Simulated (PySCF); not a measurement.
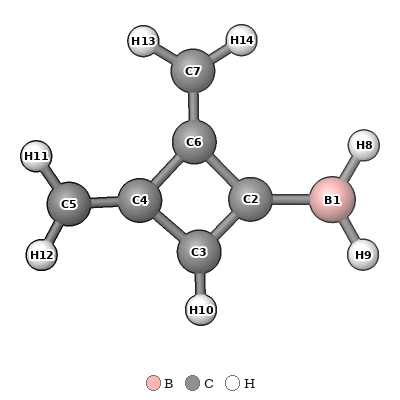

Geometry used (C₆H₇B, SMILES BC1=CC(=C)C1=C).

Kohn-Sham orbital energies near the frontier, PBE0/def2-SVPD, PySCF 2.14.0, at a GFN2-xTB geometry (no frequency check), isolated molecule; empty levels in grey, levels within 0.03 eV side by side.

Where do the frontier orbitals lie?

HOMO at −7.06 eV, LUMO at −2.65 eV, 4.41 eV apart.

On which atoms do HOMO and LUMO mostly sit?

HOMO: C7 24 %, C6 20 %, C3 18 %. LUMO: B1 29 %, C2 19 %, C3 18 % (Löwdin shares).

List the levels with the atoms that carry most of them (a dash for levels above zero or within 0.03 eV of another, where shares mean little).

```
orbital  energy (eV)              Löwdin shares
 LUMO+1        −0.58  C7 26 %, C6 20 %, C3 16 %
   LUMO        −2.65  B1 29 %, C2 19 %, C3 18 %
   HOMO        −7.06  C7 24 %, C6 20 %, C3 18 %
 HOMO−1        −7.51  C5 29 %, C4 24 %, C6 13 %
 HOMO−2        −8.95  B1 22 %, C6 17 %, C2 17 %
```

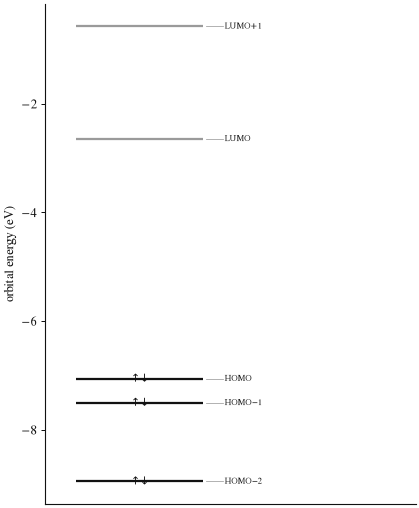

Note: the tight-binding geometry is rougher than a DFT one and adds to the error; empty levels above zero depend strongly on the basis.

Cost: the TDDFT PBE0/def2-SVPD run behind this (14 atoms in its input) took 18 s on one thread of AMD EPYC 7B13, with a peak memory of 0.86 GiB. The host was shared, so the time is rough.
